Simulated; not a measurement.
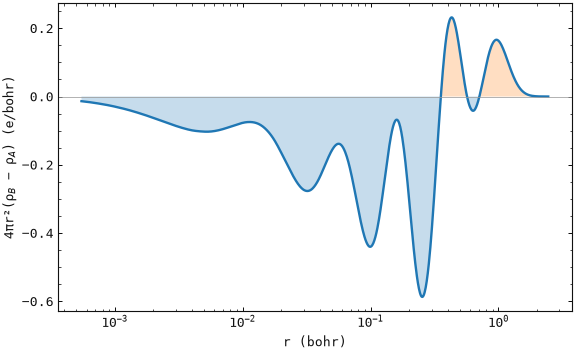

U¹⁹⁺ (Z = 92, 73 electrons) in [Xe] 4f14 5d5 (high spin) was computed by two methods: Slater X-alpha with alpha = 0.936; Slater X-alpha with alpha = 1.018. Both runs are scalar-relativistic, spin-polarised and spherical. Computed with the in-house radial solver.

The plot shows the radial density of run B less that of run A; on the logarithmic r axis, areas aren't charges.

A is Slater X-alpha with alpha = 1.018 and B is Slater X-alpha with alpha = 0.936.

Q: How do the two densities differ?

Answer: B holds 0.11 electrons more than A where the difference is positive (most at r = 0.43 bohr) and as many fewer where it is negative (most at r = 0.25 bohr), out of 73 electrons.

Run times: of two timed runs behind this, the shorter took 0.31 s of wall time and the longer 0.32 s, on one thread (processor not recorded).
